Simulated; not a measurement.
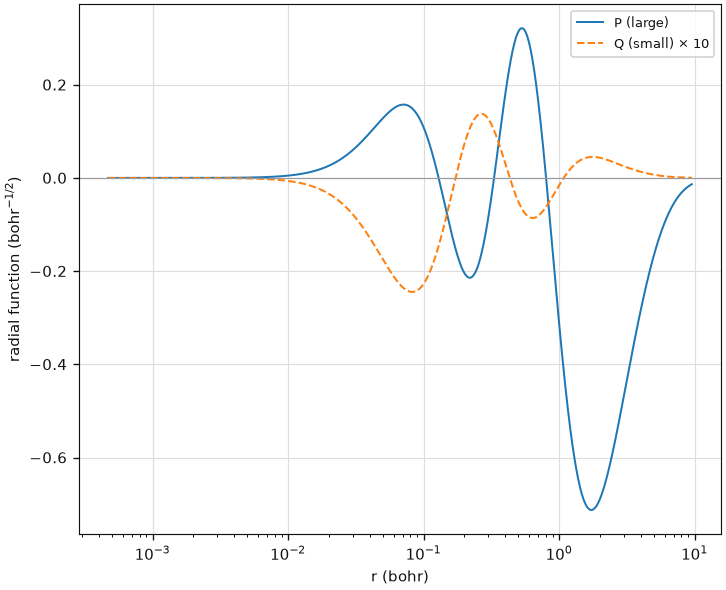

System: a free Bh atom, configuration [Rn] 5f14 6d5 7s2 (6d3/2: 4, 6d5/2: 1). Method: Dirac Kohn-Sham, relativistic LDA (MacDonald-Vosko exchange, VWN5 correlation), spin-unpolarised, spherical densities, finite nucleus; computed with the in-house radial solver.

The plot shows the large and small radial components of one occupied spinor.

**Which spinor (n, l, j) is it?**

It is 6d5/2. The spinor has κ = −3: the large component has l = 2 and 3 radial nodes (r = 0.129, 0.331 and 0.802 bohr), the small one has l = 3. The small component carries 0.012 % of the norm; ⟨r⟩ = 2.34 bohr and the eigenvalue is −3.69 eV. The nodes of P give n − l − 1 and its extent picks the shell; Q has as many nodes as P for κ < 0 and one more for κ > 0.

Cost: the run behind this took 3.9 s of wall time on one thread (processor not recorded).
